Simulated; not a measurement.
# Layer-resolved density of states of a monolayer of Bi₂Te₂Se quintuple layer

The density of states of a monolayer of Bi₂Te₂Se quintuple layer, projected onto the atoms of each layer (PBE, 12 × 12 k-points in the plane). Symbols along the top name the layers, the dashed line is the valence edge. The brightest or darkest 1 % of values share one colour.

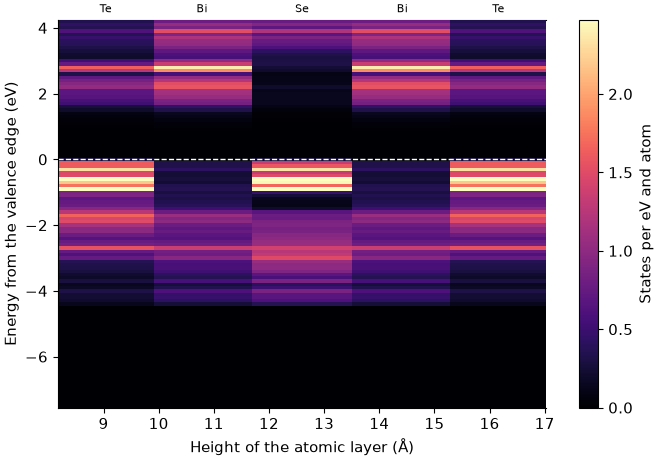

On this mesh of k-points the gap is 0.80 eV, and no layer has states in it. In the top 1 eV of the valence band several layers, among them the Se one at 12.6 Å, have the most states per atom (1.85 per eV), in the lowest 1 eV of the conduction band the Bi layers at 10.8 and 14.4 Å (0.20). Only some of the empty bands were computed, so the map stops below the last of them and may lack states near its top. Spin–orbit coupling is left out. Whether such a sheet can be made isn't tested here.

Measured cost: 39 s on 4 threads of AMD EPYC 9R14 (Zen 4), shared host (SCF, bands and DOS, PBE, Bi2Te2Se, 5 atoms, k-mesh 12×12×1, cutoff 420 eV).
